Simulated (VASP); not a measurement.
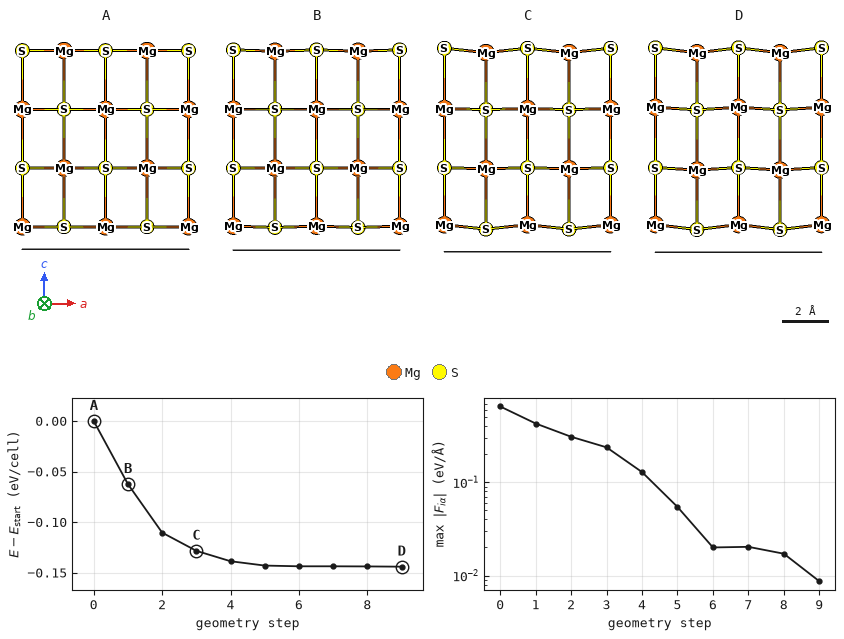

Frames of a relaxation of a slab of composition MgS, marked on the history of the run. The picture is a ball-and-stick view of the 2 × 2 repeat of the cell, outlined in the plane, without the vacuum, seen along the b axis.

The run lets the atoms move in a fixed cell.

The calculation used Kohn-Sham DFT of a periodic cell, PBE, VASP PAW PBE potentials, recommended (VASP).

Input
```
SYSTEM = MgS
PREC = Accurate
ENCUT = 230
EDIFF = 1E-6
ISMEAR = 0
SIGMA = 0.03
LREAL = .FALSE.
LASPH = .TRUE.
NELM = 120
ALGO = Normal
ISIF = 2
LWAVE = .FALSE.
LCHARG = .FALSE.
LDIPOL = .TRUE.
IDIPOL = 3
DIPOL = 0.5 0.5 0.500
GGA = PE
IBRION = 2
NSW = 90
EDIFFG = -0.01
KPAR = 2
```

Launched with:
```bash
cat potpaw_PBE.64/Mg/POTCAR potpaw_PBE.64/S/POTCAR > POTCAR
mpirun -np 2 vasp_std > vasp.out
```

### Describe the path.

After 9 geometry steps the energy has fallen by 0.144 eV per cell of the calculation. Largest force component: 0.65 eV/Å at the start, 0.0087 eV/Å at the end. The largest moves relative to the layer's centre, 0.12 Å, are those of S atoms. By element the largest moves are S 0.12 Å, Mg 0.10 Å. The cell doesn't change. Near-neighbour distances that change, for instance: Mg–S 2.593 → 2.519 Å, Mg–S 2.593 → 2.660 Å, Mg–S 2.593 → 2.625 Å. Bond angles that change, for instance: S–Mg–S 180.0° → 170.3°, Mg–S–Mg 180.0° → 170.3°, S–Mg–S 180.0° → 174.9°. From step 0 to 1: S atoms move most (0.03 Å), energy −62.4 meV per cell of the calculation. From step 1 to 3: S atoms move most (0.07 Å), energy −66.0 meV per cell of the calculation. From step 3 to 9: Mg atoms move most (0.06 Å), energy −15.7 meV per cell of the calculation.

```tsv
step	E − E(0), meV/atom	largest force component, eV/Å
0	0.00	0.6514
1	-7.80	0.4277
2	-13.79	0.3082
3	-16.04	0.2373
4	-17.33	0.1288
5	-17.86	0.0544
6	-17.95	0.0200
7	-17.95	0.0203
8	-17.97	0.0171
9	-18.00	0.0087
```

Time and hardware: the PBE relaxation behind this (8 atoms in its input) took 75 s (wall time) on 2 MPI ranks of AMD EPYC 7R43 (Zen 3). The host was shared, so the time is rough.
